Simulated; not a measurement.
# Structure of BN

BN in the orthorhombic space group Cmme; a = 3.960 Å, b = 8.589 Å and c = 3.864 Å. Cell and atoms were relaxed with PBEsol.

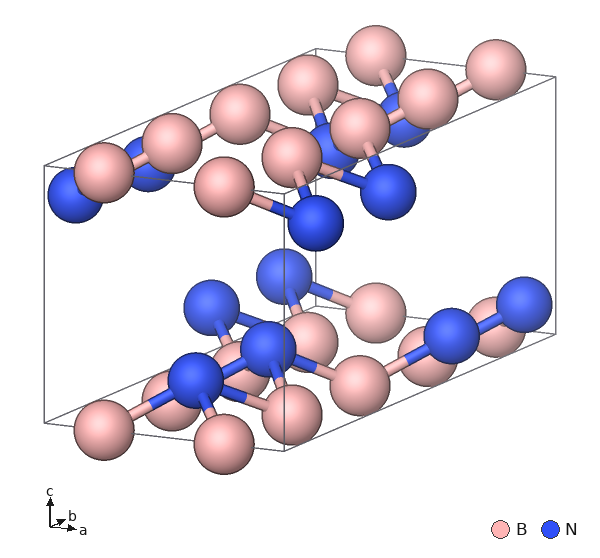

An atom on a face belongs half to this cell, one on an edge a quarter and one at a corner an eighth, since the neighbouring cells share it. That gives:

| element | place | drawn | share of each | atoms |
| --- | --- | --- | --- | --- |
| B | on an edge | 8 | 1/4 | 2 |
| B | on a face | 12 | 1/2 | 6 |
| N | on a face | 8 | 1/2 | 4 |
| N | inside | 4 | 1 | 4 |

So the cell holds 8 B and 8 N, which is eight formula units of BN.

Its volume is 131.43 Å³ and the atoms in it weigh 198.54 u, so the density is 198.54 × 1.6605 / 131.43 = 2.51 g/cm³.

The structure was constructed for the calculation and doesn't come from an experiment.

Cost of the run (cell relaxation, PBEsol, BN, 8 atoms, k-mesh 8×8×6, cutoff 420 eV): 10 s of wall time on 4 threads of Intel Xeon Platinum 8375C at 2.90GHz (Ice Lake), shared host.
